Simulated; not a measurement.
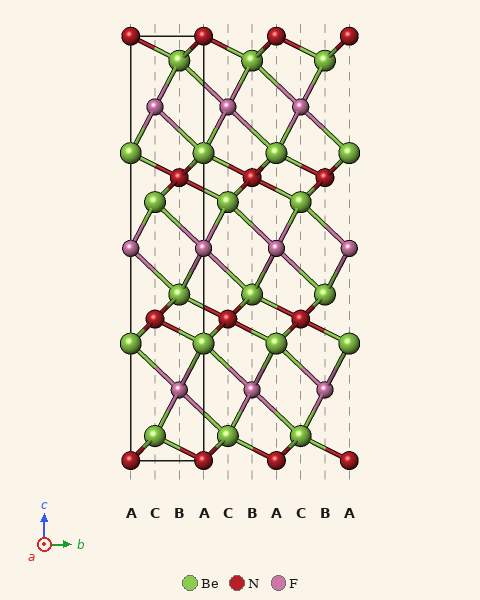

The picture looks along a close-packed row of the hexagonal mesh; c points upwards. The dashed lines mark the three columns A (0, 0), B (1/3, 2/3) and C (2/3, 1/3). The sequence starts with the first layer at or above the cell's origin.

System Be₂NF; source of the atomic positions: the end point of a relaxation with DFT PBEsol, scalar-relativistic, plane waves, PAW; the starting structure was generated, so it need not be a known form of this composition.

**List the layers of one repeat.**

N(A) – Be(C) – F(B) – Be(A) – N(C) – Be(B) – F(A) – Be(C) – N(B) – Be(A) – F(C) – Be(B) (twelve layers in 13.44 Å).

The PBEsol cell relaxation behind this (4 atoms in its input) needed 15 s of wall time on one thread (processor not recorded). The program was a development build.
